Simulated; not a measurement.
## C$_{2}$H$_{4}$BN: molecular dynamics

The run: molecular dynamics of C$_{2}$H$_{4}$BN. Method and program: RKS PBE, rpa/def2-SVP.

The geometry comes from this level: PBE0-D4/def2-TZVP.

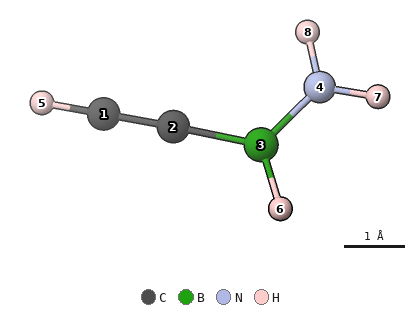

Figure 1. The structure as given in the input (ball-and-stick view, seen at a tilt; atoms are numbered from 1 in the order of the input).

The input
```yaml
crystal:
  periodic: [false, false, false]
  atoms:
    - {symbol: C, position_ang: [-0.386309, 1.935528, -0.918841]}
    - {symbol: C, position_ang: [-0.047563, 0.979563, -0.265355]}
    - {symbol: B, position_ang: [0.399795, -0.207695, 0.584884]}
    - {symbol: N, position_ang: [0.008715, -1.496634, 0.250830]}
    - {symbol: H, position_ang: [-0.684229, 2.781136, -1.494425]}
    - {symbol: H, position_ang: [1.090831, -0.041395, 1.546605]}
    - {symbol: H, position_ang: [0.282191, -2.302698, 0.784939]}
    - {symbol: H, position_ang: [-0.571332, -1.704806, -0.544436]}
basis:
  gaussian: {orbitals: def2-SVP}
hamiltonian: {xc: {name: PBE}}
correlation: {method: rpa}
md: {timestep: 1 fs, n_steps: 50, ensemble: nvt_nose_hoover, temperature: 700, initial_velocities: maxwell_boltzmann, seed: 915}
```

Hardware: 2 threads of Arm Neoverse V1, 23 GiB of memory available, shared host.

Run as:
```bash
dft run in.yaml --threads 2 --pin off --events-out ev --progress --plain --max-ram 4352MiB
```

What the program printed
```
Error: forces are implemented only for Hartree–Fock and Kohn–Sham states of molecules, for MP2, coupled cluster and FCI on these and for active spaces without a correction or with SC-NEVPT2: ask for no forces
```

What the run reported

```json
{"quantity": "outcome", "value": "refused by the program"}
```

The program refused the input: “forces are implemented only for Hartree–Fock and Kohn–Sham states of molecules, for MP2, coupled cluster and FCI on these and for active spaces without a correction or with SC-NEVPT2: ask for no forces”

Cost: the run behind this (8 atoms in its input) lasted 0.05 s of wall time on 2 threads of Arm Neoverse V1. The machine was shared with other jobs. The program was a development build.
